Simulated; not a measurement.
# TlO2: one candidate structure

Where does TlO2 go from the start given, Cu2Sb type (P4/nmm, No. 129)?

Method: DFT r2SCAN, scalar-relativistic, plane waves, PAW.

**1. The starting structure**

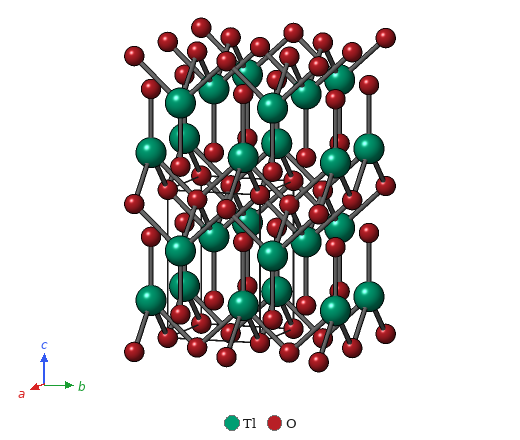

Start, viewed slightly off an axis; thallium teal, oxygen red. 2×2×2 cells are drawn. Atoms on the faces are drawn again on the opposite ones.

Structure file:

```
CELL_PARAMETERS angstrom
3.76982 0.00000 0.00000
0.00000 3.76982 0.00000
0.00000 0.00000 5.75200
ATOMIC_POSITIONS crystal
Tl 0.00000 0.50000 0.70000
Tl 0.50000 0.00000 0.30000
O 0.00000 0.00000 0.00000
O 0.50000 0.50000 0.00000
O 0.00000 0.50000 0.27000
O 0.50000 0.00000 0.73000
```

**2. A first look at the start**

File input.yaml:

```yaml
crystal:
  lattice:
    - [3.7698203188, 0.0, 0.0]
    - [0.0, 3.7698203188, 0.0]
    - [0.0, 0.0, 5.7519978862]
  atoms:
    - { symbol: Tl, position: [0.0, 0.5, 0.7] }
    - { symbol: Tl, position: [0.5, 0.0, 0.3] }
    - { symbol: O, position: [0.0, 0.0, 0.0] }
    - { symbol: O, position: [0.5, 0.5, 0.0] }
    - { symbol: O, position: [0.0, 0.5, 0.27] }
    - { symbol: O, position: [0.5, 0.0, 0.73] }
basis:
  ecutwfc: 500
kpoints:
  mp_grid: { grid: [6, 6, 4] }
hamiltonian:
  xc: r2scan
scf:
  occupations: { method: gaussian, width: 0.1 }
  lower_state_search: "off"
output:
  forces: true
  stress: true
  eigenvalues: true
```

Command:

```bash
dft run input.yaml --threads 1 --pin off --max-ram 2560MiB --backend cpu --events-out ev --progress --plain --runs-dir out
```

Log, shortened:

```text
[...]
SCF converged after 11 iterations
Free energy (F): -25177.680011 eV
[...]
E sigma→0 (E₀):  -25177.658294 eV
Entropy (-TS):   -0.043433 eV (-7.239 meV/atom)
Fermi energy:    7.943433 eV
[...]
--- Forces (eV/Å), atoms counted from 1 ---
  atom   1  Tl     0.00000000     0.00000000     1.89621673
  atom   2  Tl     0.00000000     0.00000000    -1.89621673
  atom   3  O      0.00000000     0.00000000    -0.00000000
  atom   4  O      0.00000000     0.00000000    -0.00000000
  atom   5  O      0.00000000     0.00000000     3.44131987
  atom   6  O      0.00000000     0.00000000    -3.44131987
[...]
--- Stress (GPa, compression-positive) ---
       -8.382407       0.000000       0.000000
        0.000000      -8.382407       0.000000
        0.000000       0.000000     -16.753102
  P = ⅓ Tr σ = -11.1726 GPa (-111.726 kbar)
--- Band table (eV; the first three rows and the last of 30) ---
[...]
```

It took 13 s on 1 thread of Arm Neoverse V2, shared host; peak memory 0.53 GiB.

From the probe: pressure -11.2 GPa, largest force 3.44 eV/Å, gap on this mesh none (metal). With stress or forces this large, a rough relaxation on a coarse mesh goes ahead of the careful one.

**3. Rough relaxation on the coarse mesh**

Edit input.yaml of step 2 so:

```diff
@@ -15,3 +15,3 @@
 kpoints:
-  mp_grid: { grid: [6, 6, 4] }
+  mp_grid: { grid: [4, 4, 4] }
 hamiltonian:
@@ -25 +25,6 @@
   eigenvalues: true
+relax:
+  adjacent_minimum: "off"
+  f_tol: 0.04
+  max_steps: 70
+  cell: { stress_tol: 0.4 }
```

Command:

```bash
dft run input.yaml --threads 1 --pin off --max-ram 2560MiB --backend cpu --events-out ev --progress --plain --runs-dir out
```

Log:

```text
Warning: RAYON_NUM_THREADS=1 ignored (pool sized by the plan → 1); use --threads N
Engine: dft, aarch64-unknown-linux-gnu
Pseudopotentials: kind: paw
Pseudopotential: Tl, paw, valence charge 13, recommended cutoff 500 eV (meta_gga), Tl.paw
Pseudopotential: O, paw, valence charge 6, recommended cutoff 500 eV (meta_gga), O.paw
Functional definition: r2SCAN
  parameter k0 = 0.174
  parameter k1 = 0.065
  parameter a1 = 4.9479
  exchange = r2scan_x(k0 = k0, k1 = k1, a1 = a1)
  correlation = r2scan_c
Crystal: 6 atoms, lattice volume = 81.745 Å³
Basis set: ecut = 500 eV, 2077 PW (Γ), exchange–correlation on 120×120×180 points (64 copies of the dense FFT grid, shifted against one another)
Bands: 31, of which v1, the nominal top of the filled ones, is band 25 counted from 1 (24 counted from 0)
Symmetry: 16 space group operations
Space group: P4/nmm (ITA 129), of the structure as read, at distance tolerance 4.3e-5 Å
k-points: 18 of 64
Non-local potential: Tl, projectors of the file, l = 0: 2, l = 1: 2, l = 2: 2, l = 3: 1
Non-local potential: O, projectors of the file, l = 0: 2, l = 1: 2, l = 2: 1
PAW form: soft (Blöchl's): semilocal exchange-correlation on the pseudo side does not see the compensation charge
PAW frozen core: Tl, regenerated for the run's functional (the file was generated under x = pbe(κ = 0.804, μ = 0.2195149727645171), c = pbe(β = 0.06672455060314922))
PAW frozen core: O, regenerated for the run's functional (the file was generated under x = pbe(κ = 0.804, μ = 0.2195149727645171), c = pbe(β = 0.06672455060314922))
PAW one-centre angular grid: Tl, 590 points (default); XC on 160 Gauss nodes
PAW one-centre angular grid: O, 302 points (default); XC on 160 Gauss nodes
Initial density: superposition of atomic densities (neutral atoms: chi_scale 0, normalization atom), corrected by the library's trained network
Initial wavefunctions: pseudopotential atomic-orbital guess
Functional: x = r2scan, c = r2scan; τ floored in thin density (d = 2e-4 eV/Å³)
SCF iter   1: F=-25177.305189 eV  HF=-25177.741094 eV  |F-HF|=4.36e-1  |Δ(HF+E_count)|=         —  Δρ=2.44e-2  dr2=5.69e-1  dr2_τ=1.17e-1  ethr=1.77e-3  ⟨swp⟩=6.1  Hψ=2368  notcnv=0
preconditioner: auto → Kerker (q_TF=auto, 2.514 Å⁻¹)  [metal: Δε(μ)=0.082 eV  Ē_g=12.111 eV  σ=0.100 eV  W_gap=0.41  n_scr=20 (ndim 8)  ℏωp=29.0 eV  f_vac=0.000  D(μ)=3.50/eV (n_scr^D=36)]
SCF iter   2: F=-25176.313120 eV  HF=-25177.799767 eV  |F-HF|=1.49e0  |Δ(HF+E_count)|=   5.87e-2  Δρ=4.35e-2  dr2=1.66e0  dr2_τ=1.71e-1  ethr=1.14e-3  ⟨swp⟩=2.1  Hψ=930  notcnv=0  defer=14  recentre
SCF iter   3: F=-25177.588329 eV  HF=-25177.728086 eV  |F-HF|=1.40e-1  |Δ(HF+E_count)|=   7.17e-2  Δρ=1.39e-2  dr2=1.82e-1  dr2_τ=5.43e-3  ethr=1.14e-3  ⟨swp⟩=2.1  Hψ=752  notcnv=0  defer=14
SCF iter   4: F=-25177.701427 eV  HF=-25177.707380 eV  |F-HF|=5.95e-3  |Δ(HF+E_count)|=   2.07e-2  Δρ=5.12e-3  dr2=1.55e-2  dr2_τ=5.37e-4  ethr=3.63e-4  ⟨swp⟩=1.0  Hψ=747  notcnv=0  defer=14
SCF iter   5: F=-25177.704074 eV  HF=-25177.704590 eV  |F-HF|=5.16e-4  |Δ(HF+E_count)|=   2.79e-3  Δρ=1.05e-3  dr2=9.80e-4  dr2_τ=4.75e-5  ethr=3.10e-5  ⟨swp⟩=2.0  Hψ=1024  notcnv=0  defer=14
SCF iter   6: F=-25177.704637 eV  HF=-25177.704637 eV  |F-HF|=1.55e-7  |Δ(HF+E_count)|=   4.70e-5  Δρ=5.00e-4  dr2=1.05e-4  dr2_τ=1.65e-5  ethr=1.96e-6  ⟨swp⟩=1.8  Hψ=883  notcnv=0  defer=14
SCF iter   7: F=-25177.704597 eV  HF=-25177.704662 eV  |F-HF|=6.56e-5  |Δ(HF+E_count)|=   2.54e-5  Δρ=2.80e-4  dr2=7.73e-5  dr2_τ=5.50e-6  ethr=2.11e-7  ⟨swp⟩=2.1  Hψ=874  notcnv=0  defer=14
SCF iter   8: F=-25177.704650 eV  HF=-25177.704657 eV  |F-HF|=6.95e-6  |Δ(HF+E_count)|=   5.44e-6  Δρ=8.52e-5  dr2=8.53e-6  dr2_τ=5.01e-7  ethr=1.55e-7  ⟨swp⟩=1.6  Hψ=579  notcnv=0  defer=14
SCF iter   9: F=-25177.704652 eV  HF=-25177.704657 eV  |F-HF|=4.69e-6  |Δ(HF+E_count)|=   1.14e-8  Δρ=6.23e-5  dr2=5.09e-6  dr2_τ=2.14e-7  ethr=1.71e-8  ⟨swp⟩=1.0  Hψ=544  notcnv=0  defer=14
SCF iter  10: F=-25177.704656 eV  HF=-25177.704657 eV  |F-HF|=1.29e-7  |Δ(HF+E_count)|=   3.58e-7  Δρ=9.57e-6  dr2=1.49e-7  dr2_τ=2.70e-9  ethr=1.02e-8  ⟨swp⟩=1.0  Hψ=544  notcnv=0  defer=14
SCF iter  11: F=-25177.704657 eV  HF=-25177.704657 eV  |F-HF|=1.06e-8  |Δ(HF+E_count)|=   6.85e-9  Δρ=3.41e-6  dr2=1.27e-8  dr2_τ=5.08e-10  ethr=2.00e-10  ⟨swp⟩=6.9  Hψ=1854  notcnv=0
SCF 1 converged in 11 iterations: F = -25177.704657 eV  dr2 = 1.27e-8
relax step   1: F+E_penalty+E_count = -25177.70465658 eV  Δ(F+E_penalty+E_count) = +0.000e0 eV  max|allowed force component| = 3.344e0 eV/Å  Δτ_max = 0.0000 Å  P = -11.148 GPa  Ω = 81.745 Å³  (11 SCF iters, dr2 threshold 1.00e-7 eV, accepted)
[... from here on, the SCF cycles and remarks between the steps are left out ...]
relax step   2: F+E_penalty+E_count = -25179.60167283 eV  Δ(F+E_penalty+E_count) = -1.897e0 eV  max|allowed force component| = 3.033e0 eV/Å  Δτ_max = 0.1977 Å  P = -9.149 GPa  Ω = 78.032 Å³  energy of the carried Pulay correction = +1.270e-3 eV  (11 SCF iters, dr2 threshold 6.00e-7 eV, accepted)
relax step   3: F+E_penalty+E_count = -25180.76733379 eV  Δ(F+E_penalty+E_count) = -1.166e0 eV  max|allowed force component| = 1.745e0 eV/Å  Δτ_max = 0.1926 Å  P = -3.098 GPa  Ω = 74.559 Å³  energy of the carried Pulay correction = +2.513e-3 eV  (11 SCF iters, dr2 threshold 6.00e-7 eV, accepted)
relax step   4: F+E_penalty+E_count = -25181.31910444 eV  Δ(F+E_penalty+E_count) = -5.518e-1 eV  max|allowed force component| = 5.453e-1 eV/Å  Δτ_max = 0.1894 Å  P = +0.031 GPa  Ω = 73.092 Å³  energy of the carried Pulay correction = +3.054e-3 eV  (11 SCF iters, dr2 threshold 6.00e-7 eV, accepted)
relax step   5: F+E_penalty+E_count = -25181.37361009 eV  Δ(F+E_penalty+E_count) = -5.451e-2 eV  max|allowed force component| = 4.931e-1 eV/Å  Δτ_max = 0.0330 Å  P = +0.758 GPa  Ω = 72.350 Å³  energy of the carried Pulay correction = +3.333e-3 eV  (9 SCF iters, dr2 threshold 6.00e-7 eV, accepted)
relax step   6: F+E_penalty+E_count = -25181.41810458 eV  Δ(F+E_penalty+E_count) = -4.449e-2 eV  max|allowed force component| = 8.347e-1 eV/Å  Δτ_max = 0.0626 Å  P = +1.571 GPa  Ω = 71.265 Å³  energy of the carried Pulay correction = +3.744e-3 eV  (12 SCF iters, dr2 threshold 6.00e-7 eV, accepted)
relax step   7: F+E_penalty+E_count = -25181.47000763 eV  Δ(F+E_penalty+E_count) = -5.190e-2 eV  max|allowed force component| = 5.943e-1 eV/Å  Δτ_max = 0.0247 Å  P = +1.123 GPa  Ω = 70.853 Å³  energy of the carried Pulay correction = +3.902e-3 eV  (9 SCF iters, dr2 threshold 6.00e-7 eV, accepted)
relax step   8: F+E_penalty+E_count = -25181.52628026 eV  Δ(F+E_penalty+E_count) = -5.627e-2 eV  max|allowed force component| = 1.017e0 eV/Å  Δτ_max = 0.0921 Å  P = +3.044 GPa  Ω = 69.027 Å³  energy of the carried Pulay correction = +4.611e-3 eV  (10 SCF iters, dr2 threshold 6.00e-7 eV, accepted)
relax step   9: F+E_penalty+E_count = -25181.52345326 eV  Δ(F+E_penalty+E_count) = +2.827e-3 eV  max|allowed force component| = 5.922e-2 eV/Å  Δτ_max = 0.0498 Å  P = -2.210 GPa  Ω = 71.810 Å³  energy of the carried Pulay correction = +3.537e-3 eV  (12 SCF iters, dr2 threshold 6.00e-7 eV, rejected (line search))
relax step  10: F+E_penalty+E_count = -25181.57209513 eV  Δ(F+E_penalty+E_count) = -4.581e-2 eV  max|allowed force component| = 2.379e-1 eV/Å  Δτ_max = 0.0368 Å  P = +2.203 GPa  Ω = 69.168 Å³  energy of the carried Pulay correction = +4.556e-3 eV  (9 SCF iters, accepted)
relax step  11: F+E_penalty+E_count = -25181.58772713 eV  Δ(F+E_penalty+E_count) = -1.563e-2 eV  max|allowed force component| = 7.908e-2 eV/Å  Δτ_max = 0.0197 Å  P = -0.252 GPa  Ω = 70.310 Å³  energy of the carried Pulay correction = +4.111e-3 eV  (7 SCF iters, dr2 threshold 6.00e-7 eV, accepted)
relax step  12: F+E_penalty+E_count = -25181.58952805 eV  Δ(F+E_penalty+E_count) = -1.801e-3 eV  max|allowed force component| = 1.760e-2 eV/Å  Δτ_max = 0.0026 Å  P = +0.088 GPa  Ω = 70.120 Å³  energy of the carried Pulay correction = +4.184e-3 eV  (6 SCF iters, dr2 threshold 6.00e-7 eV, accepted)
relax step  13: F+E_penalty+E_count = -25181.58676532 eV  Δ(F+E_penalty+E_count) = +2.763e-3 eV  max|allowed force component| = 2.063e-2 eV/Å  Δτ_max = 0.0000 Å  P = +0.236 GPa  Ω = 70.120 Å³  stress off target by 4.70e-1 GPa  SCF on the basis re-selected at this cell (its energy is not comparable with the rows above)  (7 SCF iters)
relax step  14: F+E_penalty+E_count = -25181.58697780 eV  Δ(F+E_penalty+E_count) = -2.125e-4 eV  max|allowed force component| = 6.881e-4 eV/Å  Δτ_max = 0.0018 Å  P = +0.005 GPa  Ω = 70.213 Å³  energy of the carried Pulay correction = -3.692e-5 eV  (5 SCF iters, dr2 threshold 5.52e-7 eV, accepted)
relax step  15: F+E_penalty+E_count = -25181.58701874 eV  Δ(F+E_penalty+E_count) = -4.094e-5 eV  max|allowed force component| = 6.359e-4 eV/Å  Δτ_max = 0.0000 Å  P = +0.005 GPa  Ω = 70.213 Å³  stress off target by 2.37e-2 GPa  SCF on the basis re-selected at this cell (its energy is not comparable with the rows above)  (5 SCF iters)
basis re-selected at this cell: Δ(F+E_penalty+E_count) = -4.094e-5 eV, ΔP = +0.000 GPa vs the last step (what re-selecting the basis moved, of the pressure what is left beyond the Pulay correction that the steps carried, after the strain that the cell walked since its last selection, with what the two solves' SCF thresholds leave and, on support functions, any second-order correction that the steps lacked; it is no measure of the basis error at this ecutwfc). This SCF's stress stands 2.37e-2 GPa from its target on what of the cell is left free (relax.cell.stress_tol is 4.00e-1 GPa) and its largest allowed force component is 6.36e-4 eV/Å (relax.f_tol is 4.00e-2 eV/Å): within both
SCF converged after 5 iterations
Free energy (F): -25181.587019 eV
Harris-Foulkes:  -25181.587019 eV  (|F-HF|=1.35e-9)
Internal energy: -25181.582405 eV  (E = F + TS)
E sigma→0 (E₀):  -25181.584712 eV
Entropy (-TS):   -0.004614 eV (-0.769 meV/atom)
Fermi energy:    10.017671 eV
--- Per-component energies (eV) ---
  E_band       = 97.867657
  E_kinetic    = 1380.074799
  E_local      = -2380.857693  (includes V_loc(G=0)·N_el)
  E_nonlocal   = 831.699475
  E_hartree    = 838.674650
  E_xc         = -715.593964
  E_vxc        = -714.897346  (∫ρ·V_xc dr)
  E_paw        = -21047.856996  (= ΣΔE_a)
  E_vpaw       = -744.535691  (= ΣTr[D̂ρ^β])
  E_aug_tail   = 0.003907  (compensation charges beyond the density's cutoff)
  E_vtau       = 49.030688  (kinetic-family band-sum trace: ∫τ·v_τ [+ j·A + Jᵃ·Aᵃ] dr)
  E_ewald      = -4089.678343
  E_core_change = 1.951758  (= ΣΔE_core)
  E_smearing   = -0.004614  (= −TS)
  E_closure    = 0.000000  (closes the sum)
  Σ components = -25181.587019   (vs F -25181.587019, Δ=0.00e0)
--- Forces (eV/Å), atoms counted from 1 ---
  atom   1  Tl     0.00000000     0.00000000    -0.00063593
  atom   2  Tl     0.00000000     0.00000000     0.00063593
  atom   3  O      0.00000000     0.00000000     0.00000000
  atom   4  O      0.00000000     0.00000000     0.00000000
  atom   5  O      0.00000000     0.00000000    -0.00020565
  atom   6  O      0.00000000     0.00000000     0.00020565
  max |Σ_I F_I| component: 2.71e-20 eV/Å
--- Stress (GPa, compression-positive) ---
       -0.004640       0.000000       0.000000
        0.000000      -0.004640       0.000000
        0.000000       0.000000       0.023687
  P = ⅓ Tr σ = 0.0048 GPa (0.048 kbar)
--- Band table (eV; the first three rows and the last of 18) ---
  k-point 0: bands = ["-9.8261", "-8.3864", "-7.7412", "-6.5292", "-0.7137", "-0.5156", "-0.4844", "-0.2281", "-0.2281", "0.1456", "0.1456", "0.1616", "0.2011", "0.4699", "3.2113", "6.3491", "6.3491", "7.7693", "8.2035", "8.2035", "8.5184", "8.6324", "8.6324", "8.9573", "9.0089", "10.5769", "10.5769", "13.0613", "19.7446", "21.7727", "22.2266"]
[... 3 lines left out ...]
--- Relaxed structure (13 steps of the walk, 12 accepted, 2 SCFs on fresh bases) ---
  F+E_penalty+E_count = -25181.58701874 eV   max|allowed force component| = 6.359e-4 eV/Å   (the final SCF, on the basis selected at the relaxed cell)
  cell:  # Å, volume = 70.2128 Å³
    - [3.2794790333663157, 3.586316387727964e-33, 0.0]
    - [3.586316387727964e-33, 3.2794790333663157, 0.0]
    - [0.0, 0.0, 6.528393933424423]
  atoms:
    - { symbol: Tl, position: [-1.935760411049963e-35, 0.5, 0.7197625127076631] }
    - { symbol: Tl, position: [0.5, 5.155375665167025e-37, 0.2802374872923368] }
    - { symbol: O, position: [2.0155855826396437e-35, -3.575502477454813e-36, 4.0211500080431693e-19] }
    - { symbol: O, position: [0.5, 0.5, 4.0211500080431693e-19] }
    - { symbol: O, position: [1.995629289741357e-37, 0.5, 0.3695323058753677] }
    - { symbol: O, position: [0.5, 5.155375665167025e-37, 0.6304676941246322] }
```

It took 2.1 min on 1 thread of Arm Neoverse V2, shared host; peak memory 0.54 GiB.

The steps of the relaxation:

| step | energy from step 1 (eV/cell) | largest force component (eV/Å) | pressure (GPa) | volume (Å³) |
| --- | --- | --- | --- | --- |
| 1 | 0.0000 | 3.3437 | -11.15 | 81.74 |
| 2 | -1.8970 | 3.0329 | -9.15 | 78.03 |
| 3 | -3.0627 | 1.7452 | -3.10 | 74.56 |
| 4 | -3.6144 | 0.5453 | 0.03 | 73.09 |
| 5 | -3.6690 | 0.4931 | 0.76 | 72.35 |
| 6 | -3.7134 | 0.8347 | 1.57 | 71.26 |
| 7 | -3.7654 | 0.5943 | 1.12 | 70.85 |
| 8 | -3.8216 | 1.0168 | 3.04 | 69.03 |
| 9 | -3.8188 | 0.0592 | -2.21 | 71.81 |
| 10 | -3.8674 | 0.2379 | 2.20 | 69.17 |
| 11 | -3.8831 | 0.0791 | -0.25 | 70.31 |
| 12 | -3.8849 | 0.0176 | 0.09 | 70.12 |
| 13 | -3.8821 | 0.0206 | 0.24 | 70.12 |
| 14 | -3.8823 | 0.0007 | 0.00 | 70.21 |
| 15 | -3.8824 | 0.0006 | 0.00 | 70.21 |

Step 1 is the start. Steps 13, 15 each repeat the geometry before them on a plane-wave basis chosen anew, so the energy can jump there without any move. Step 9 was tried and not accepted.

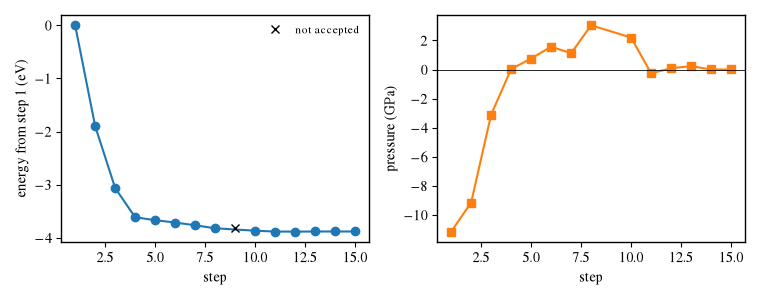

Energy and pressure along the relaxation.

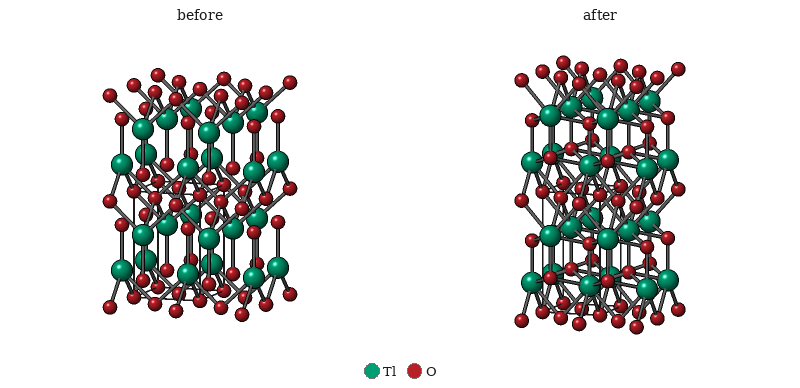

The structure before (left) and after (right) the relaxation, drawn at the same scale.

|  | before | after | change |
| --- | --- | --- | --- |
| a (Å) | 3.770 | 3.279 | -13.0 % |
| b (Å) | 3.770 | 3.279 | -13.0 % |
| c (Å) | 5.752 | 6.528 | +13.5 % |
| volume (Å³/atom) | 13.62 | 11.70 | -14.1 % |
| shortest distance (Å) | 2.442 | 2.286 | -6.4 % |
| space group (0.01 Å) | P4/nmm | P4/nmm | same |

The run keeps the 16 symmetry operations of the start, so it could not have lowered the symmetry.

**4. Rough relaxation on the coarse mesh**

File input.yaml:

```yaml
crystal:
  lattice:
    - [3.2794790334, 0.0, 0.0]
    - [0.0, 3.2794790334, 0.0]
    - [0.0, 0.0, 6.5283939334]
  atoms:
    - { symbol: Tl, position: [0.0, 0.5, 0.7197625127] }
    - { symbol: Tl, position: [0.5, 0.0, 0.2802374873] }
    - { symbol: O, position: [0.0, 0.0, 0.0] }
    - { symbol: O, position: [0.5, 0.5, 0.0] }
    - { symbol: O, position: [0.0, 0.5, 0.3695323059] }
    - { symbol: O, position: [0.5, 0.0, 0.6304676941] }
basis:
  ecutwfc: 500
kpoints:
  mp_grid: { grid: [6, 6, 4] }
hamiltonian:
  xc: r2scan
scf:
  occupations: { method: gaussian, width: 0.1 }
  lower_state_search: "off"
output:
  forces: true
  stress: true
  eigenvalues: true
relax:
  adjacent_minimum: "off"
  f_tol: 0.04
  max_steps: 70
  cell: { stress_tol: 0.4 }
```

Command:

```bash
dft run input.yaml --threads 1 --pin off --max-ram 2560MiB --backend cpu --events-out ev --progress --plain --runs-dir out
```

Log, shortened:

```text
Warning: RAYON_NUM_THREADS=1 ignored (pool sized by the plan → 1); use --threads N
[...]
[... 4 set-up lines as earlier in the session ...]
[...]
Crystal: 6 atoms, lattice volume = 70.213 Å³
Basis set: ecut = 500 eV, 1779 PW (Γ), exchange–correlation on 96×96×192 points (64 copies of the dense FFT grid, shifted against one another)
Bands: 31, of which v1, the nominal top of the filled ones, is band 25 counted from 1 (24 counted from 0)
[... 1 set-up line as earlier in the session ...]
Space group: P4/nmm (ITA 129), of the structure as read, at distance tolerance 4.1e-5 Å
k-points: 30 of 144
[...]
        0.000000      -0.009927       0.000000
        0.000000       0.000000      -0.007399
  P = ⅓ Tr σ = -0.0091 GPa (-0.091 kbar)
--- Band table (eV; the first three rows and the last of 30) ---
[...]
--- Relaxed structure (3 steps of the walk, 2 accepted, 1 SCFs on fresh bases) ---
  F+E_penalty+E_count = -25181.61171924 eV   max|allowed force component| = 5.516e-3 eV/Å   (the final SCF, on the basis selected at the relaxed cell)
  cell:  # Å, volume = 70.1698 Å³
    - [3.2788225489813696, -4.78435440282176e-36, 0.0]
    - [-4.78435440282176e-36, 3.2788225489813696, 0.0]
    - [0.0, 0.0, 6.527013050683035]
  atoms:
    - { symbol: Tl, position: [-3.823353124405149e-36, 0.5, 0.7202087483882609] }
    - { symbol: Tl, position: [0.5, 3.8233531244051356e-38, 0.2797912516117391] }
    - { symbol: O, position: [7.18790387388168e-36, -3.6321854681848914e-37, -1.107165798659507e-20] }
    - { symbol: O, position: [0.5, 0.5, -1.1071657986595063e-20] }
    - { symbol: O, position: [-3.3645507494765314e-36, 0.5, 0.3697663510215704] }
    - { symbol: O, position: [0.5, 5.543862030387464e-37, 0.6302336489784297] }
```

It took 32 s on 1 thread of Arm Neoverse V2, shared host; peak memory 0.49 GiB.

Step by step:

| step | energy from step 1 (eV/cell) | largest force component (eV/Å) | pressure (GPa) | volume (Å³) |
| --- | --- | --- | --- | --- |
| 1 | 0.0000 | 0.0617 | -0.10 | 70.21 |
| 2 | 0.0000 | 0.0466 | 0.02 | 70.16 |
| 3 | -0.0003 | 0.0055 | -0.01 | 70.17 |
| 4 | -0.0003 | 0.0055 | -0.01 | 70.17 |

Step 1 is the start. Step 4 repeats the geometry before it on a plane-wave basis chosen anew for that cell, so its energy need not be comparable with the rows above. Step 2 was tried and not accepted.

|  | before | after | change |
| --- | --- | --- | --- |
| a (Å) | 3.279 | 3.279 | 0.0 % |
| b (Å) | 3.279 | 3.279 | 0.0 % |
| c (Å) | 6.528 | 6.527 | 0.0 % |
| volume (Å³/atom) | 11.70 | 11.69 | -0.1 % |
| shortest distance (Å) | 2.286 | 2.287 | 0.0 % |
| space group (0.01 Å) | P4/nmm | P4/nmm | same |

Forces and stress were held to the start's 16 operations: a distortion of lower symmetry was not tested.

(Continued in part 2 of 2.)
